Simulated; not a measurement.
**Single-point calculation of WS$_{2}$**

System: WS$_{2}$ (slab, 3 atoms in the cell).
Method: DFT PBE+D3(BJ), scalar-relativistic, plane waves, PAW, PAW set soft_1, no spin polarisation.

Figures and captions count atoms from 1; the log counts them from 0 in places.

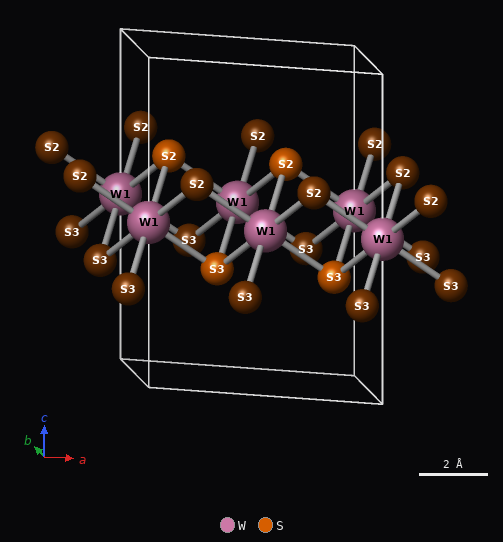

*The structure (ball-and-stick view of the 2 × 1 repeat of the cell, with the vacuum cut short, seen slightly off an axis; neighbours outside the cell are drawn fainter; atoms are numbered from 1 in the order of the input). An atom can appear more than once, as a periodic image.*

Near neighbours in the periodic cell (some may lie outside the picture): W has 6 S at 2.59 Å; S has 3 W at 2.59 Å.

Summary:

- outcome: converged
- electrons treated: 26
- free energy: −12191.3076 eV
- work function, top face: 5.30 eV
- work function, bottom face: 5.30 eV
- Fermi energy: −5.300 eV
- gap on the k-point mesh: none (metallic)
- work function (upper face): 5.30 eV
- largest force (length of the vector): 1.870 eV/Å
- hardware: 1 thread of Arm Neoverse V1, 24 GiB of memory available, shared host
- wall time: 7.3 s
- peak memory: 0.45 GiB

Notes:

Spin–orbit coupling is left out, which matters for W.

The input:
```yaml
crystal:
  lattice:
    - [3.61587552, 0.0, 0.0]
    - [-1.80793776, 3.1314400572, 0.0]
    - [0.0, 0.0, 32.0]
  atoms:
    - { symbol: W, position: [0.0, 0.0, 0.5] }
    - { symbol: S, position: [0.3333333333, 0.6666666667, 0.5479194503] }
    - { symbol: S, position: [0.6666666667, 0.3333333333, 0.4520805497] }
  periodic: [true, true, false]
basis:
  ecutwfc: 420
kpoints:
  mp_grid: { grid: [6, 6, 1] }
hamiltonian:
  xc: pbe
  pseudopotentials: { kind: paw, paw: { folder: soft_1 } }
  dispersion: d3bj
scf:
  occupations: { method: gaussian, width: 0.1 }
output:
  forces: true
  stress: true
  eigenvalues: true
```

Launch command:
```bash
dft run input.yaml --threads 1 --pin off --max-ram 3072MiB --backend cpu --events-out ev --progress --plain --runs-dir out
```

What the program printed:
```
Engine: dft, aarch64-unknown-linux-gnu
Pseudopotentials: kind: paw
Pseudopotential: W, paw, valence charge 14, recommended cutoff 420 eV (normal), [file]
Pseudopotential: S, paw, valence charge 6, recommended cutoff 420 eV (normal), [file]
Functional definition: PBE
  parameter kappa = 0.804
  parameter beta = 0.06672455060314922
  exchange = pbe_x(kappa = kappa, mu = beta*pi^2/3)
  correlation = pbe_c(beta = beta)
Crystal: 3 atoms, lattice volume = 362.333 Å³
Basis set: ecut = 420 eV, 6983 PW (Γ), exchange–correlation on 50×50×432 points (8 copies of the dense FFT grid, shifted against one another)
Bands: 17, of which v1, the nominal top of the filled ones, is band 13 counted from 1 (12 counted from 0)
Symmetry: 12 space group operations
Space group: P-3m1 (ITA 164), of the structure as read, at distance tolerance 7.1e-5 Å
k-points: 7 of 36
Non-local potential: W, projectors of the file, l = 0: 3, l = 1: 2, l = 2: 2, l = 3: 1
Non-local potential: S, projectors of the file, l = 0: 2, l = 1: 2, l = 2: 1
PAW form: soft (Blöchl's): semilocal exchange-correlation on the pseudo side does not see the compensation charge
PAW one-centre angular grid: W, 590 points (default); XC on 64 Gauss nodes
PAW one-centre angular grid: S, 110 points (default); XC on 64 Gauss nodes
Initial density: superposition of atomic densities (neutral atoms: chi_scale 0, normalization atom)
Initial wavefunctions: pseudopotential atomic-orbital guess
Functional: x = pbe(κ = 0.804, μ = 0.2195149727645171), c = pbe(β = 0.06672455060314922)
SCF iter   1: F=—  HF=-12191.971299 eV  |F-HF|=—  |Δ(HF+E_count)|=         —  Δρ=2.25e-2  dr2=3.35e0  ethr=3.10e-3  ⟨swp⟩=14.4  Hψ=1149  notcnv=0
preconditioner: auto → LDOS  [insulator: Δε(μ)=0.127 eV  Ē_g=7.730 eV  σ=0.100 eV  W_gap=0.54  n_scr=16 (ndim 8)  ℏωp=8.3 eV  f_vac=0.778  D(μ)=0.96/eV (n_scr^D=6)  ε∞_Penn≈2.1  β→1.0]
SCF iter   2: F=—  HF=-12191.516734 eV  |F-HF|=—  |Δ(HF+E_count)|=   4.55e-1  Δρ=1.47e-2  dr2=1.23e0  ethr=3.10e-3  ⟨swp⟩=4.7  Hψ=407  notcnv=0
SCF iter   3: F=—  HF=-12191.315943 eV  |F-HF|=—  |Δ(HF+E_count)|=   2.01e-1  Δρ=3.41e-3  dr2=8.61e-2  ethr=3.10e-3  ⟨swp⟩=3.7  Hψ=331  notcnv=0
SCF iter   4: F=—  HF=-12191.308541 eV  |F-HF|=—  |Δ(HF+E_count)|=   7.40e-3  Δρ=9.18e-4  dr2=2.73e-3  ethr=3.31e-4  ⟨swp⟩=2.7  Hψ=242  notcnv=0
SCF iter   5: F=—  HF=-12191.307392 eV  |F-HF|=—  |Δ(HF+E_count)|=   1.15e-3  Δρ=2.13e-4  dr2=6.41e-5  ethr=1.05e-5  ⟨swp⟩=3.6  Hψ=284  notcnv=0
SCF iter   6: F=—  HF=-12191.307560 eV  |F-HF|=—  |Δ(HF+E_count)|=   1.67e-4  Δρ=4.98e-5  dr2=1.06e-5  ethr=2.47e-7  ⟨swp⟩=3.9  Hψ=309  notcnv=0
SCF iter   7: F=—  HF=-12191.307569 eV  |F-HF|=—  |Δ(HF+E_count)|=   9.83e-6  Δρ=1.83e-5  dr2=1.73e-6  ethr=4.09e-8  ⟨swp⟩=3.3  Hψ=228  notcnv=0
SCF iter   8: F=-12191.307570 eV  HF=-12191.307570 eV  |F-HF|=3.48e-7  |Δ(HF+E_count)|=   1.04e-7  Δρ=7.04e-6  dr2=8.70e-8  ethr=3.85e-10  ⟨swp⟩=9.7  Hψ=892  notcnv=0
WARN: dispersion: an atom stands within reach of a switch of its C6 between two reference coordination numbers of its element: through that C6 alone, e_disp changes by 0.025 eV or more while the distances to its neighbours run over a stretch of 0.05 Å that contains this geometry (sites counted from 0 in the run's list of atoms or, in a supercell that it derives, in that cell's: here a list of 3) — site 0 (W): coordination number 6.709 (about 6.38 to 7.04 with every neighbour 0.05 Å farther or nearer), switch near 6.422 between the references 10.915 (weight 1.00) and 1.929 (weight 0.00), e_disp changing by some 0.09 eV. This is how the published method behaves, and the energy and the forces stay consistent. Where you compare this geometry's total energy with another's, compare their components.e_disp too, and, where the geometries are yours to choose, keep both on one side of the switch, which a site's coordination number tells: a relaxation that ends in reach of it can search the other side under relax.adjacent_minimum: search, except where no move that the cell, the constraints and the symmetry allow carries the atom there
SCF 1 converged in 8 iterations: F = -12191.307570 eV  dr2 = 8.70e-8
  greatest PAW one-centre occupation: 0.999 electrons in one spin orbital (limit 2), on the W atom at site 0 (counted from 0), in its partial waves of l = 0
```

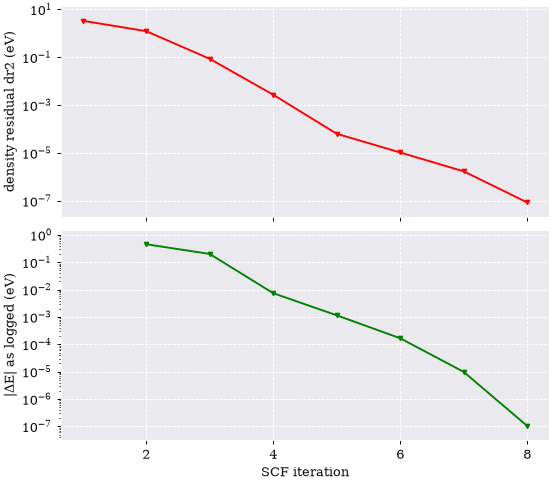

*Convergence of the self-consistent field: density residual dr2 and size of the energy change against the SCF iteration.*

The residual falls at every step.

```
SCF converged after 8 iterations
Free energy (F): -12191.307570 eV
Harris-Foulkes:  -12191.307570 eV  (|F-HF|=3.48e-7)
Internal energy: -12191.302878 eV  (E = F + TS)
E sigma→0 (E₀):  -12191.305224 eV
Entropy (-TS):   -0.004692 eV (-1.564 meV/atom)
Fermi energy:    -5.300313 eV
--- Per-component energies (eV) ---
  E_band       = -620.750900
  E_kinetic    = 617.265892
  E_local      = -37189.506891  (includes V_loc(G=0)·N_el)
  E_nonlocal   = 43.580311
  E_hartree    = 18237.828839
  E_xc         = -438.629711
  E_vxc        = -387.667525  (∫ρ·V_xc dr)
  E_paw        = -9793.709180  (= ΣΔE_a)
  E_vpaw       = -180.083324  (= ΣTr[D̂ρ^β])
  E_aug_tail   = 0.000148  (compensation charges beyond the density's cutoff)
  E_ewald      = 16332.573706
  E_disp       = -0.705992  (pairwise vdW)
  E_smearing   = -0.004692  (= −TS)
  E_closure    = 0.000000  (closes the sum)
  Σ components = -12191.307570   (vs F -12191.307570, Δ=0.00e0)
--- Forces (eV/Å), atoms counted from 1 ---
  atom   1  W      0.00000000    -0.00000000     0.00000000
  atom   2  S     -0.00000000     0.00000000    -1.86960970
  atom   3  S      0.00000000    -0.00000000     1.86960970
  max |Σ_I F_I| component: 4.63e-18 eV/Å
--- 2D stress c σ (N/m, compression-positive) ---
      -13.931854      -0.000000      -0.000000
        0.000000     -13.931854       0.000000
        0.000000       0.000000       0.000000
  P = ½ c Tr σ = -13.9319 N/m
--- Band table (eV; the first three rows and the last of 7) ---
  k-point 0: bands = ["-80.5207", "-44.6685", "-44.6685", "-44.4441", "-19.1994", "-18.0565", "-10.7550", "-9.2372", "-9.2372", "-7.4513", "-6.3947", "-6.3947", "-6.0090", "-6.0090", "-5.3166", "-2.4721", "-2.4721"]
  k-point 1: bands = ["-80.5202", "-44.6872", "-44.6731", "-44.4411", "-18.9267", "-18.0254", "-10.4307", "-9.6711", "-9.0955", "-8.1217", "-7.2221", "-7.1210", "-5.9624", "-5.1624", "-4.7268", "-3.0751", "-2.5647"]
  k-point 2: bands = ["-80.5191", "-44.7243", "-44.6822", "-44.4350", "-18.3268", "-17.9345", "-10.5615", "-9.8059", "-9.1928", "-9.0080", "-7.5857", "-7.5577", "-6.3255", "-4.7685", "-4.3432", "-2.4541", "-2.3952"]
  k-point 6: bands = ["-80.5183", "-44.7206", "-44.7206", "-44.4305", "-17.8304", "-17.8304", "-10.3164", "-9.9435", "-9.9435", "-8.6648", "-8.6648", "-8.4131", "-5.2172", "-4.6713", "-4.6713", "-2.4291", "-2.4291"]
```

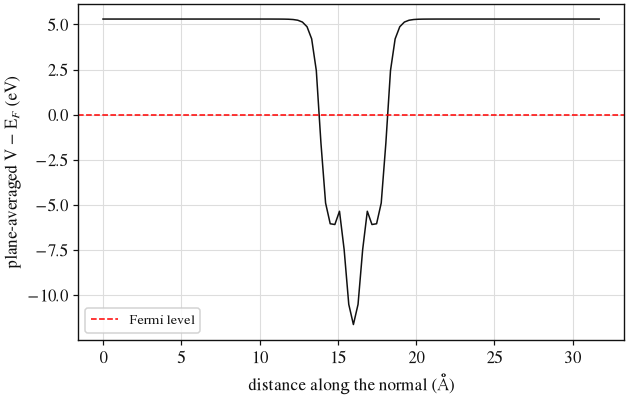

*Plane average of the electrostatic potential energy of an electron across the cell, from the Fermi level.*

The vacuum level lies 5.30 eV above the Fermi level.

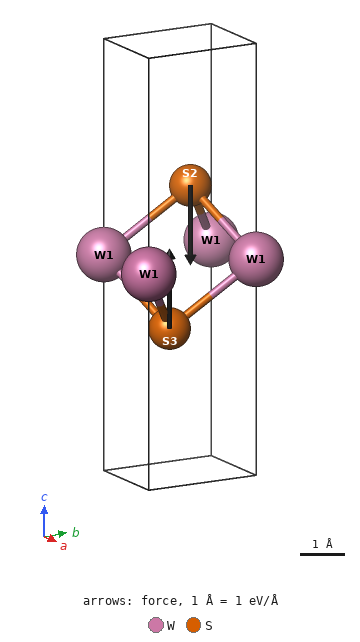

*Forces on the atoms as black arrows (ball-and-stick view of the cell of the calculation, with the vacuum cut short, seen slightly off an axis; atoms are numbered from 1 in the order of the input).*

The largest act on S2, S3 (1.87 eV/Å). The geometry is not a stationary point of this energy.
